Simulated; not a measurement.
# Br2H4N2Si: what the fields show

Input file:

```
crystal:
  periodic: [false, false, false]
  atoms:
    - {symbol: N, position_ang: [-0.011132, 1.374819, -0.536703]}
    - {symbol: Si, position_ang: [0.313965, -0.248375, -0.195051]}
    - {symbol: N, position_ang: [-0.737897, -0.770691, 1.020666]}
    - {symbol: Br, position_ang: [2.490239, -0.293298, 0.276139]}
    - {symbol: Br, position_ang: [0.012016, -1.701566, -1.855577]}
    - {symbol: H, position_ang: [-0.948243, 1.654042, -0.780921]}
    - {symbol: H, position_ang: [0.689220, 1.952638, -0.971123]}
    - {symbol: H, position_ang: [-0.785019, -0.262783, 1.889926]}
    - {symbol: H, position_ang: [-0.934649, -1.751086, 1.135544]}
basis:
  gaussian: {orbitals: def2-TZVPP}
hamiltonian: {xc: pbe0, dispersion: d4}
output: {orbitals: {seedname: orbitals}}
```

Command:

```sh
dft run in.yaml --threads 4 --pin off --events-out ev --progress --plain --max-ram 11315MiB
```

Geometry: PBE0-D4/def2-TZVP.

The calculation used RKS PBE0-D4/def2-TZVPP.

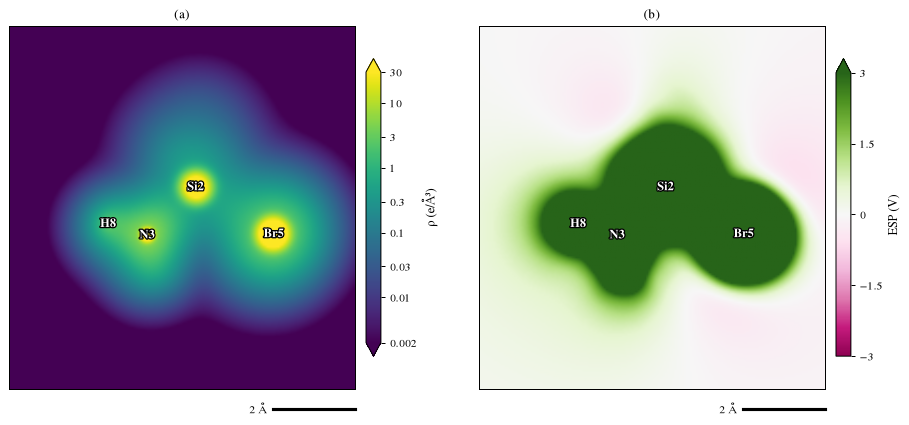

Figure 1. (a) electron density; (b) electrostatic potential on the plane of atoms N3, Si2 and Br5.

**Read the bonding off the picture.**

Atoms in the plane: Si, N, Br and H.
Si–N (1.69 Å): ρ at the midpoint is about 1.2 e/Å³.
Si–Br (2.23 Å): ρ at the midpoint is about 0.78 e/Å³.
N–H (1.01 Å): the density is about 2.9 e/Å³ at the midpoint.
In this plane, outside the dense part of the molecule, the potential is most negative (−0.5 V) near Br5.

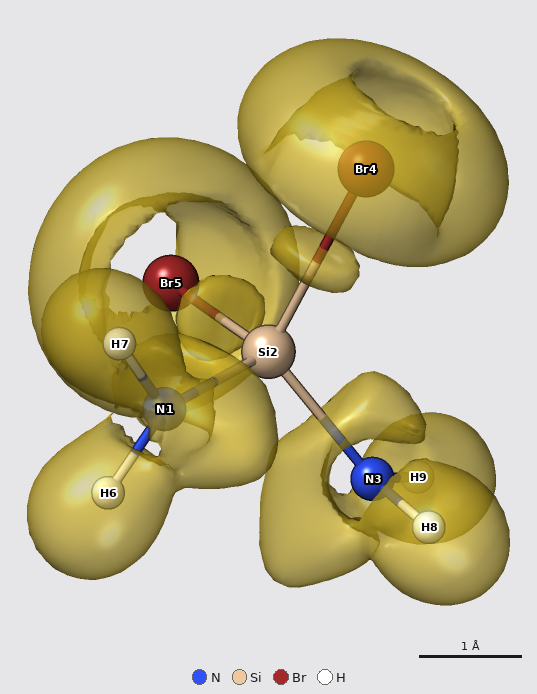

Figure 2. Isosurface of the ELF at 0.8 (yellow), seen at an oblique angle. Core shells and regions of very low density are left out.

**Where are the electrons localised?**

The ELF exceeds this value in two regions between bonded Br–Si atoms (shared pairs), two rings or bowls of non-bonding electrons around Br and two joined regions spread over several atoms (H, N), in which their bonds and any lone pairs are merged. Along the contacts the grid gives the following. Si–N (1.69 Å): the ELF peaks at about 0.90 between the atoms: a polar covalent bond. Si–Br (2.23 Å): the ELF peaks at about 0.85 between the atoms, as expected for a polar covalent bond.

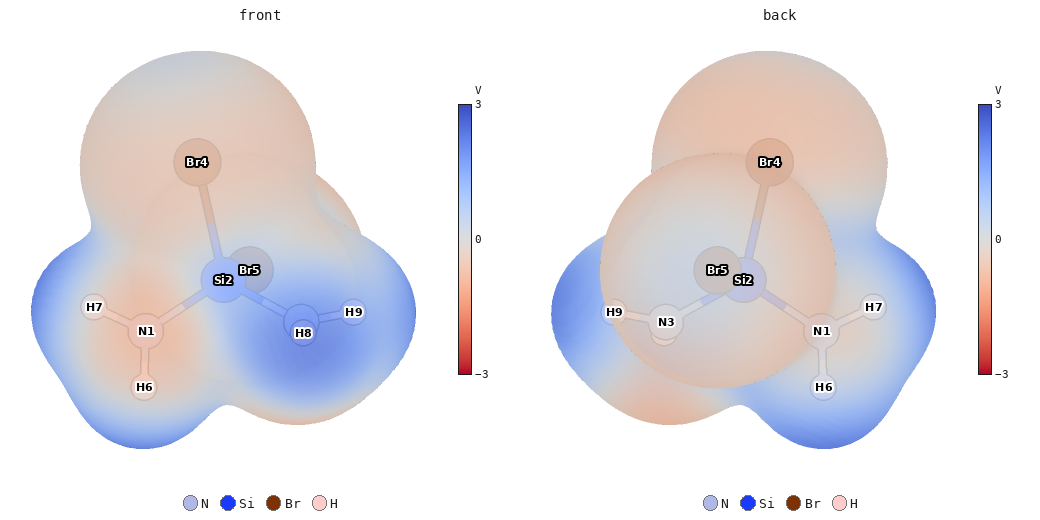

Figure 3. The electrostatic potential painted on the density surface at 0.002 e/bohr³, seen from the front and from behind; the colour scale runs from red (negative) to blue (positive).

**Where is the surface potential most negative and most positive?**

The most negative region (about −0.8 V) lies over N1 and N3, the most positive (about +2.1 V) over H6, H7, H8 and H9. Br4 shows a σ-hole: about +0.2 V at the tip opposite its bond, against about −0.5 V on its flanks. Br5 shows a σ-hole: about +0.2 V at the tip opposite its bond, against about −0.5 V on its flanks.

Cost: the PBE0-D4/def2-TZVPP single point behind this (9 atoms in its input) needed 6 s (wall time) on 4 threads of Arm Neoverse V1. The host was shared, and the program was a development build.
